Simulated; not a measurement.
Molecular dynamics of CH6ClSi (part 1 of 4)

The run: molecular dynamics of CH6ClSi, multiplicity 2. Method and program: UKS PBE0/def2-SVP.

It belongs to a series of runs on one base structure; here: dynamics from the highest image of the converged band.

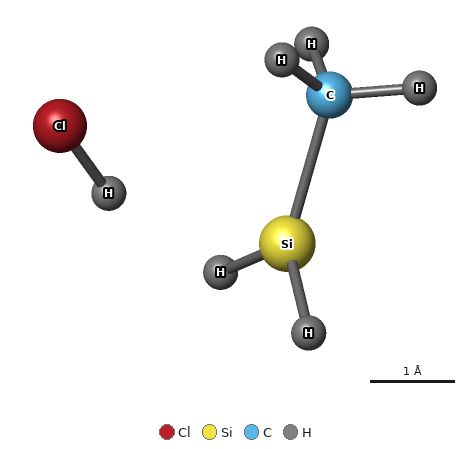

*The structure as given in the input (ball-and-stick view, seen at a tilt).*

### Input file
```yaml
crystal:
  periodic: [false, false, false]
  atoms:
    - { symbol: Cl, position_ang: [1.776078, 1.349749, 1.971164] }
    - { symbol: Si, position_ang: [-0.476402, -1.081001, 0.042843] }
    - { symbol: C, position_ang: [-0.339957, 0.44097, -1.045558] }
    - { symbol: H, position_ang: [1.001796, 0.326689, 1.74748] }
    - { symbol: H, position_ang: [0.614908, -2.083587, 0.088769] }
    - { symbol: H, position_ang: [-1.607072, -1.235597, 0.987735] }
    - { symbol: H, position_ang: [-1.281047, 1.007962, -0.98517] }
    - { symbol: H, position_ang: [0.47634, 1.098652, -0.708196] }
    - { symbol: H, position_ang: [-0.164843, 0.176161, -2.099067] }
magnetization:
  spin_polarized: true
  initial_magnetization: 1
basis:
  gaussian: { orbitals: def2-SVP }
hamiltonian:
  xc: pbe0
md:
  timestep: 0.5
  n_steps: 200
  ensemble: nve
  temperature: 300.0
  initial_velocities: maxwell_boltzmann
  seed: 2395
```

Machine: 2 threads of Intel Xeon (Sapphire Rapids), 16 GiB of memory available, shared host.

Command:
```bash
dft run input.yaml --threads 2 --pin off --max-ram 3072MiB --backend cpu --events-out ev --progress --plain --runs-dir out
```

### The program's output
```
Engine: dft, x86_64-unknown-linux-gnu
Functional definition: PBE0
  parameter a = 0.25
  parameter kappa = 0.804
  parameter beta = 0.06672455060314922
  exchange = (1 - a)*pbe_x(kappa = kappa, mu = beta*pi^2/3) + a*exact_x
  correlation = pbe_c(beta = beta)
833 factors; integrals over basis functions are off by at most 3.6e-4 eV
mean field evaluation 1: about -21513.8821 eV, gradient 2.7e1 eV
mean field evaluation 2: about -21512.5202 eV, gradient 3.0e1 eV
mean field evaluation 4: about -21517.5167 eV, gradient 5.5e-1 eV
mean field evaluation 8: about -21517.5239 eV, gradient 4.9e-2 eV
mean field evaluation 16: about -21517.5239 eV, gradient 7.4e-5 eV
mean field -21517.52390641 eV, -790.7544184590 hartree, gradient 7.4e-5 eV, S^2 0.756295; 0 other end points of the search recorded, 0 dependent functions left out
the calculation of the forces begins
reference -21517.52393184 eV, -790.7544193934 hartree; 22, 21 occupied and 58, 59 virtual orbitals, 833 factors
md step     0: t =     0.00 fs  T =   300.0 K  F+E_penalty+E_count = -21517.52390641 eV  E_kin = 0.271446 eV  conserved = -21517.25246041 eV  (27 SCF iters)
these checks for a lower state are left out or cut short: starts, cluster_reference, orbital_swaps, neighbouring_geometries, increment
833 factors; integrals over basis functions are off by at most 3.6e-4 eV
mean field -21517.51920480 eV, -790.7542456782 hartree, gradient 4.9e-5 eV, S^2 0.756305; 0 other end points of the search recorded, 0 dependent functions left out
the calculation of the forces begins
reference -21517.51923025 eV, -790.7542466132 hartree; 22, 21 occupied and 58, 59 virtual orbitals, 833 factors
md step     1: t =     0.50 fs  T =   294.9 K  F+E_penalty+E_count = -21517.51920480 eV  E_kin = 0.266828 eV  conserved = -21517.25237694 eV  (27 SCF iters)
[... from here on the SCF iterations and repeated set-up lines of each step are left out, up to the last step ...]
md step     2: t =     1.00 fs  T =   281.5 K  F+E_penalty+E_count = -21517.50693008 eV  E_kin = 0.254731 eV  conserved = -21517.25219889 eV  (28 SCF iters)
md step     3: t =     1.50 fs  T =   262.9 K  F+E_penalty+E_count = -21517.48982902 eV  E_kin = 0.237850 eV  conserved = -21517.25197938 eV  (28 SCF iters)
md step     4: t =     2.00 fs  T =   242.7 K  F+E_penalty+E_count = -21517.47133409 eV  E_kin = 0.219560 eV  conserved = -21517.25177360 eV  (27 SCF iters)
md step     5: t =     2.50 fs  T =   224.4 K  F+E_penalty+E_count = -21517.45469386 eV  E_kin = 0.203069 eV  conserved = -21517.25162529 eV  (27 SCF iters)
md step     6: t =     3.00 fs  T =   210.8 K  F+E_penalty+E_count = -21517.44227129 eV  E_kin = 0.190713 eV  conserved = -21517.25155834 eV  (26 SCF iters)
md step     7: t =     3.50 fs  T =   202.9 K  F+E_penalty+E_count = -21517.43515301 eV  E_kin = 0.183579 eV  conserved = -21517.25157378 eV  (25 SCF iters)
md step     8: t =     4.00 fs  T =   200.6 K  F+E_penalty+E_count = -21517.43311649 eV  E_kin = 0.181462 eV  conserved = -21517.25165457 eV  (25 SCF iters)
md step     9: t =     4.50 fs  T =   202.4 K  F+E_penalty+E_count = -21517.43488758 eV  E_kin = 0.183112 eV  conserved = -21517.25177515 eV  (26 SCF iters)
md step    10: t =     5.00 fs  T =   206.3 K  F+E_penalty+E_count = -21517.43854762 eV  E_kin = 0.186638 eV  conserved = -21517.25190948 eV  (27 SCF iters)
md step    11: t =     5.50 fs  T =   209.9 K  F+E_penalty+E_count = -21517.44196044 eV  E_kin = 0.189926 eV  conserved = -21517.25203482 eV  (27 SCF iters)
md step    12: t =     6.00 fs  T =   211.1 K  F+E_penalty+E_count = -21517.44315856 eV  E_kin = 0.191029 eV  conserved = -21517.25212923 eV  (29 SCF iters)
md step    13: t =     6.50 fs  T =   208.4 K  F+E_penalty+E_count = -21517.44070804 eV  E_kin = 0.188539 eV  conserved = -21517.25216932 eV  (27 SCF iters)
md step    14: t =     7.00 fs  T =   201.1 K  F+E_penalty+E_count = -21517.43408029 eV  E_kin = 0.181948 eV  conserved = -21517.25213223 eV  (28 SCF iters)
md step    15: t =     7.50 fs  T =   190.1 K  F+E_penalty+E_count = -21517.42398544 eV  E_kin = 0.171978 eV  conserved = -21517.25200737 eV  (28 SCF iters)
md step    16: t =     8.00 fs  T =   177.6 K  F+E_penalty+E_count = -21517.41249046 eV  E_kin = 0.160677 eV  conserved = -21517.25181374 eV  (29 SCF iters)
md step    17: t =     8.50 fs  T =   167.0 K  F+E_penalty+E_count = -21517.40267667 eV  E_kin = 0.151067 eV  conserved = -21517.25160952 eV  (26 SCF iters)
md step    18: t =     9.00 fs  T =   161.6 K  F+E_penalty+E_count = -21517.39771991 eV  E_kin = 0.146242 eV  conserved = -21517.25147779 eV  (25 SCF iters)
md step    19: t =     9.50 fs  T =   163.7 K  F+E_penalty+E_count = -21517.39962902 eV  E_kin = 0.148143 eV  conserved = -21517.25148620 eV  (25 SCF iters)
md step    20: t =    10.00 fs  T =   173.1 K  F+E_penalty+E_count = -21517.40824381 eV  E_kin = 0.156600 eV  conserved = -21517.25164391 eV  (28 SCF iters)
md step    21: t =    10.50 fs  T =   187.0 K  F+E_penalty+E_count = -21517.42111524 eV  E_kin = 0.169226 eV  conserved = -21517.25188973 eV  (27 SCF iters)
md step    22: t =    11.00 fs  T =   201.5 K  F+E_penalty+E_count = -21517.43443019 eV  E_kin = 0.182306 eV  conserved = -21517.25212427 eV  (28 SCF iters)
md step    23: t =    11.50 fs  T =   212.5 K  F+E_penalty+E_count = -21517.44451119 eV  E_kin = 0.192249 eV  conserved = -21517.25226255 eV  (28 SCF iters)
md step    24: t =    12.00 fs  T =   217.6 K  F+E_penalty+E_count = -21517.44911788 eV  E_kin = 0.196847 eV  conserved = -21517.25227096 eV  (28 SCF iters)
md step    25: t =    12.50 fs  T =   216.4 K  F+E_penalty+E_count = -21517.44799035 eV  E_kin = 0.195819 eV  conserved = -21517.25217107 eV  (29 SCF iters)
md step    26: t =    13.00 fs  T =   210.6 K  F+E_penalty+E_count = -21517.44255813 eV  E_kin = 0.190541 eV  conserved = -21517.25201708 eV  (29 SCF iters)
md step    27: t =    13.50 fs  T =   202.5 K  F+E_penalty+E_count = -21517.43513545 eV  E_kin = 0.183269 eV  conserved = -21517.25186599 eV  (29 SCF iters)
md step    28: t =    14.00 fs  T =   194.8 K  F+E_penalty+E_count = -21517.42805000 eV  E_kin = 0.176295 eV  conserved = -21517.25175547 eV  (27 SCF iters)
md step    29: t =    14.50 fs  T =   189.4 K  F+E_penalty+E_count = -21517.42304417 eV  E_kin = 0.171347 eV  conserved = -21517.25169753 eV  (27 SCF iters)
md step    30: t =    15.00 fs  T =   187.2 K  F+E_penalty+E_count = -21517.42106420 eV  E_kin = 0.169380 eV  conserved = -21517.25168413 eV  (27 SCF iters)
md step    31: t =    15.50 fs  T =   188.6 K  F+E_penalty+E_count = -21517.42235499 eV  E_kin = 0.170655 eV  conserved = -21517.25170042 eV  (25 SCF iters)
md step    32: t =    16.00 fs  T =   193.3 K  F+E_penalty+E_count = -21517.42667412 eV  E_kin = 0.174939 eV  conserved = -21517.25173541 eV  (25 SCF iters)
md step    33: t =    16.50 fs  T =   200.8 K  F+E_penalty+E_count = -21517.43346282 eV  E_kin = 0.181677 eV  conserved = -21517.25178608 eV  (26 SCF iters)
md step    34: t =    17.00 fs  T =   210.0 K  F+E_penalty+E_count = -21517.44191036 eV  E_kin = 0.190057 eV  conserved = -21517.25185373 eV  (27 SCF iters)
md step    35: t =    17.50 fs  T =   220.0 K  F+E_penalty+E_count = -21517.45096012 eV  E_kin = 0.199024 eV  conserved = -21517.25193611 eV  (27 SCF iters)
md step    36: t =    18.00 fs  T =   229.2 K  F+E_penalty+E_count = -21517.45937332 eV  E_kin = 0.207354 eV  conserved = -21517.25201892 eV  (29 SCF iters)
md step    37: t =    18.50 fs  T =   236.4 K  F+E_penalty+E_count = -21517.46596489 eV  E_kin = 0.213891 eV  conserved = -21517.25207426 eV  (29 SCF iters)
md step    38: t =    19.00 fs  T =   240.9 K  F+E_penalty+E_count = -21517.47003453 eV  E_kin = 0.217967 eV  conserved = -21517.25206789 eV  (29 SCF iters)
md step    39: t =    19.50 fs  T =   243.0 K  F+E_penalty+E_count = -21517.47186776 eV  E_kin = 0.219889 eV  conserved = -21517.25197829 eV  (29 SCF iters)
md step    40: t =    20.00 fs  T =   244.5 K  F+E_penalty+E_count = -21517.47302102 eV  E_kin = 0.221202 eV  conserved = -21517.25181880 eV  (29 SCF iters)
md step    41: t =    20.50 fs  T =   248.0 K  F+E_penalty+E_count = -21517.47607123 eV  E_kin = 0.224424 eV  conserved = -21517.25164687 eV  (28 SCF iters)
md step    42: t =    21.00 fs  T =   256.6 K  F+E_penalty+E_count = -21517.48372074 eV  E_kin = 0.232178 eV  conserved = -21517.25154289 eV  (26 SCF iters)
md step    43: t =    21.50 fs  T =   271.9 K  F+E_penalty+E_count = -21517.49758260 eV  E_kin = 0.246017 eV  conserved = -21517.25156530 eV  (26 SCF iters)
md step    44: t =    22.00 fs  T =   293.5 K  F+E_penalty+E_count = -21517.51731407 eV  E_kin = 0.265603 eV  conserved = -21517.25171137 eV  (26 SCF iters)
md step    45: t =    22.50 fs  T =   319.1 K  F+E_penalty+E_count = -21517.54066013 eV  E_kin = 0.288742 eV  conserved = -21517.25191769 eV  (26 SCF iters)
md step    46: t =    23.00 fs  T =   345.1 K  F+E_penalty+E_count = -21517.56439246 eV  E_kin = 0.312290 eV  conserved = -21517.25210258 eV  (29 SCF iters)
md step    47: t =    23.50 fs  T =   368.4 K  F+E_penalty+E_count = -21517.58554606 eV  E_kin = 0.333335 eV  conserved = -21517.25221147 eV  (29 SCF iters)
md step    48: t =    24.00 fs  T =   386.9 K  F+E_penalty+E_count = -21517.60227435 eV  E_kin = 0.350038 eV  conserved = -21517.25223614 eV  (29 SCF iters)
md step    49: t =    24.50 fs  T =   399.9 K  F+E_penalty+E_count = -21517.61402926 eV  E_kin = 0.361829 eV  conserved = -21517.25220069 eV  (28 SCF iters)
md step    50: t =    25.00 fs  T =   407.9 K  F+E_penalty+E_count = -21517.62124165 eV  E_kin = 0.369105 eV  conserved = -21517.25213652 eV  (28 SCF iters)
md step    51: t =    25.50 fs  T =   412.0 K  F+E_penalty+E_count = -21517.62486291 eV  E_kin = 0.372797 eV  conserved = -21517.25206549 eV  (28 SCF iters)
md step    52: t =    26.00 fs  T =   413.4 K  F+E_penalty+E_count = -21517.62602242 eV  E_kin = 0.374025 eV  conserved = -21517.25199729 eV  (28 SCF iters)
md step    53: t =    26.50 fs  T =   413.2 K  F+E_penalty+E_count = -21517.62584906 eV  E_kin = 0.373912 eV  conserved = -21517.25193723 eV  (26 SCF iters)
md step    54: t =    27.00 fs  T =   412.8 K  F+E_penalty+E_count = -21517.62536438 eV  E_kin = 0.373472 eV  conserved = -21517.25189238 eV  (26 SCF iters)
md step    55: t =    27.50 fs  T =   412.8 K  F+E_penalty+E_count = -21517.62535042 eV  E_kin = 0.373476 eV  conserved = -21517.25187468 eV  (26 SCF iters)
md step    56: t =    28.00 fs  T =   413.6 K  F+E_penalty+E_count = -21517.62615540 eV  E_kin = 0.374258 eV  conserved = -21517.25189775 eV  (26 SCF iters)
md step    57: t =    28.50 fs  T =   415.0 K  F+E_penalty+E_count = -21517.62748429 eV  E_kin = 0.375514 eV  conserved = -21517.25197065 eV  (26 SCF iters)
md step    58: t =    29.00 fs  T =   415.8 K  F+E_penalty+E_count = -21517.62827267 eV  E_kin = 0.376183 eV  conserved = -21517.25209015 eV  (27 SCF iters)
md step    59: t =    29.50 fs  T =   413.9 K  F+E_penalty+E_count = -21517.62675924 eV  E_kin = 0.374525 eV  conserved = -21517.25223432 eV  (27 SCF iters)
md step    60: t =    30.00 fs  T =   407.2 K  F+E_penalty+E_count = -21517.62084747 eV  E_kin = 0.368485 eV  conserved = -21517.25236257 eV  (27 SCF iters)
md step    61: t =    30.50 fs  T =   393.8 K  F+E_penalty+E_count = -21517.60875665 eV  E_kin = 0.356337 eV  conserved = -21517.25241993 eV  (27 SCF iters)
md step    62: t =    31.00 fs  T =   373.0 K  F+E_penalty+E_count = -21517.58983764 eV  E_kin = 0.337475 eV  conserved = -21517.25236285 eV  (27 SCF iters)
md step    63: t =    31.50 fs  T =   346.0 K  F+E_penalty+E_count = -21517.56521725 eV  E_kin = 0.313034 eV  conserved = -21517.25218332 eV  (28 SCF iters)
md step    64: t =    32.00 fs  T =   316.0 K  F+E_penalty+E_count = -21517.53787207 eV  E_kin = 0.285943 eV  conserved = -21517.25192927 eV  (28 SCF iters)
md step    65: t =    32.50 fs  T =   287.5 K  F+E_penalty+E_count = -21517.51185927 eV  E_kin = 0.260165 eV  conserved = -21517.25169425 eV  (26 SCF iters)
md step    66: t =    33.00 fs  T =   264.5 K  F+E_penalty+E_count = -21517.49088330 eV  E_kin = 0.239311 eV  conserved = -21517.25157237 eV  (26 SCF iters)
md step    67: t =    33.50 fs  T =   249.0 K  F+E_penalty+E_count = -21517.47687352 eV  E_kin = 0.225268 eV  conserved = -21517.25160523 eV  (26 SCF iters)
md step    68: t =    34.00 fs  T =   240.5 K  F+E_penalty+E_count = -21517.46935025 eV  E_kin = 0.217589 eV  conserved = -21517.25176116 eV  (26 SCF iters)
md step    69: t =    34.50 fs  T =   236.4 K  F+E_penalty+E_count = -21517.46588143 eV  E_kin = 0.213919 eV  conserved = -21517.25196242 eV  (27 SCF iters)
md step    70: t =    35.00 fs  T =   233.3 K  F+E_penalty+E_count = -21517.46324907 eV  E_kin = 0.211117 eV  conserved = -21517.25213245 eV  (28 SCF iters)
md step    71: t =    35.50 fs  T =   228.1 K  F+E_penalty+E_count = -21517.45863810 eV  E_kin = 0.206411 eV  conserved = -21517.25222672 eV  (28 SCF iters)
md step    72: t =    36.00 fs  T =   219.0 K  F+E_penalty+E_count = -21517.45037366 eV  E_kin = 0.198139 eV  conserved = -21517.25223502 eV  (28 SCF iters)
md step    73: t =    36.50 fs  T =   205.5 K  F+E_penalty+E_count = -21517.43813573 eV  E_kin = 0.185967 eV  conserved = -21517.25216903 eV  (29 SCF iters)
md step    74: t =    37.00 fs  T =   188.7 K  F+E_penalty+E_count = -21517.42281491 eV  E_kin = 0.170765 eV  conserved = -21517.25204993 eV  (28 SCF iters)
md step    75: t =    37.50 fs  T =   170.5 K  F+E_penalty+E_count = -21517.40618828 eV  E_kin = 0.154284 eV  conserved = -21517.25190402 eV  (26 SCF iters)
md step    76: t =    38.00 fs  T =   153.3 K  F+E_penalty+E_count = -21517.39050769 eV  E_kin = 0.138749 eV  conserved = -21517.25175852 eV  (27 SCF iters)
md step    77: t =    38.50 fs  T =   139.7 K  F+E_penalty+E_count = -21517.37804977 eV  E_kin = 0.126409 eV  conserved = -21517.25164090 eV  (26 SCF iters)
md step    78: t =    39.00 fs  T =   131.6 K  F+E_penalty+E_count = -21517.37066026 eV  E_kin = 0.119083 eV  conserved = -21517.25157726 eV  (27 SCF iters)
md step    79: t =    39.50 fs  T =   130.1 K  F+E_penalty+E_count = -21517.36933986 eV  E_kin = 0.117754 eV  conserved = -21517.25158604 eV  (26 SCF iters)
md step    80: t =    40.00 fs  T =   135.1 K  F+E_penalty+E_count = -21517.37394810 eV  E_kin = 0.122274 eV  conserved = -21517.25167430 eV  (26 SCF iters)
md step    81: t =    40.50 fs  T =   145.1 K  F+E_penalty+E_count = -21517.38310198 eV  E_kin = 0.131270 eV  conserved = -21517.25183238 eV  (26 SCF iters)
md step    82: t =    41.00 fs  T =   157.3 K  F+E_penalty+E_count = -21517.39435193 eV  E_kin = 0.142323 eV  conserved = -21517.25202884 eV  (27 SCF iters)
md step    83: t =    41.50 fs  T =   168.5 K  F+E_penalty+E_count = -21517.40469554 eV  E_kin = 0.152484 eV  conserved = -21517.25221164 eV  (29 SCF iters)
md step    84: t =    42.00 fs  T =   175.8 K  F+E_penalty+E_count = -21517.41140622 eV  E_kin = 0.159089 eV  conserved = -21517.25231708 eV  (28 SCF iters)
md step    85: t =    42.50 fs  T =   177.6 K  F+E_penalty+E_count = -21517.41301375 eV  E_kin = 0.160722 eV  conserved = -21517.25229220 eV  (29 SCF iters)
md step    86: t =    43.00 fs  T =   174.6 K  F+E_penalty+E_count = -21517.41008602 eV  E_kin = 0.157961 eV  conserved = -21517.25212508 eV  (29 SCF iters)
md step    87: t =    43.50 fs  T =   169.6 K  F+E_penalty+E_count = -21517.40535917 eV  E_kin = 0.153492 eV  conserved = -21517.25186691 eV  (26 SCF iters)
md step    88: t =    44.00 fs  T =   167.2 K  F+E_penalty+E_count = -21517.40291101 eV  E_kin = 0.151288 eV  conserved = -21517.25162284 eV  (26 SCF iters)
md step    89: t =    44.50 fs  T =   171.3 K  F+E_penalty+E_count = -21517.40654392 eV  E_kin = 0.155040 eV  conserved = -21517.25150399 eV  (26 SCF iters)
md step    90: t =    45.00 fs  T =   184.1 K  F+E_penalty+E_count = -21517.41810259 eV  E_kin = 0.166537 eV  conserved = -21517.25156596 eV  (26 SCF iters)
md step    91: t =    45.50 fs  T =   204.3 K  F+E_penalty+E_count = -21517.43663065 eV  E_kin = 0.184852 eV  conserved = -21517.25177889 eV  (26 SCF iters)
md step    92: t =    46.00 fs  T =   228.5 K  F+E_penalty+E_count = -21517.45881130 eV  E_kin = 0.206762 eV  conserved = -21517.25204911 eV  (26 SCF iters)
md step    93: t =    46.50 fs  T =   252.1 K  F+E_penalty+E_count = -21517.48037207 eV  E_kin = 0.228098 eV  conserved = -21517.25227396 eV  (28 SCF iters)
md step    94: t =    47.00 fs  T =   271.1 K  F+E_penalty+E_count = -21517.49765870 eV  E_kin = 0.245271 eV  conserved = -21517.25238818 eV  (28 SCF iters)
md step    95: t =    47.50 fs  T =   283.3 K  F+E_penalty+E_count = -21517.50868777 eV  E_kin = 0.256311 eV  conserved = -21517.25237701 eV  (28 SCF iters)
md step    96: t =    48.00 fs  T =   288.6 K  F+E_penalty+E_count = -21517.51343441 eV  E_kin = 0.261169 eV  conserved = -21517.25226508 eV  (28 SCF iters)
md step    97: t =    48.50 fs  T =   288.9 K  F+E_penalty+E_count = -21517.51349439 eV  E_kin = 0.261398 eV  conserved = -21517.25209645 eV  (28 SCF iters)
md step    98: t =    49.00 fs  T =   286.8 K  F+E_penalty+E_count = -21517.51141741 eV  E_kin = 0.259500 eV  conserved = -21517.25191716 eV  (28 SCF iters)
md step    99: t =    49.50 fs  T =   285.4 K  F+E_penalty+E_count = -21517.50997843 eV  E_kin = 0.258212 eV  conserved = -21517.25176624 eV  (26 SCF iters)
md step   100: t =    50.00 fs  T =   287.2 K  F+E_penalty+E_count = -21517.51154574 eV  E_kin = 0.259874 eV  conserved = -21517.25167132 eV  (27 SCF iters)
md step   101: t =    50.50 fs  T =   293.9 K  F+E_penalty+E_count = -21517.51761589 eV  E_kin = 0.265967 eV  conserved = -21517.25164928 eV  (26 SCF iters)
md step   102: t =    51.00 fs  T =   305.9 K  F+E_penalty+E_count = -21517.52852764 eV  E_kin = 0.276821 eV  conserved = -21517.25170618 eV  (26 SCF iters)
md step   103: t =    51.50 fs  T =   322.2 K  F+E_penalty+E_count = -21517.54335940 eV  E_kin = 0.291523 eV  conserved = -21517.25183653 eV  (26 SCF iters)
md step   104: t =    52.00 fs  T =   340.4 K  F+E_penalty+E_count = -21517.56002426 eV  E_kin = 0.308003 eV  conserved = -21517.25202139 eV  (27 SCF iters)
md step   105: t =    52.50 fs  T =   357.4 K  F+E_penalty+E_count = -21517.57558891 eV  E_kin = 0.323363 eV  conserved = -21517.25222616 eV  (27 SCF iters)
md step   106: t =    53.00 fs  T =   369.6 K  F+E_penalty+E_count = -21517.58683711 eV  E_kin = 0.334434 eV  conserved = -21517.25240315 eV  (28 SCF iters)
```

The PBE0/def2-SVP dynamics run behind this (9 atoms in its input) took 4.9 min of wall time on 2 threads of Intel Xeon Platinum 8488C (Sapphire Rapids). The machine was shared with other jobs. The program was a development build.
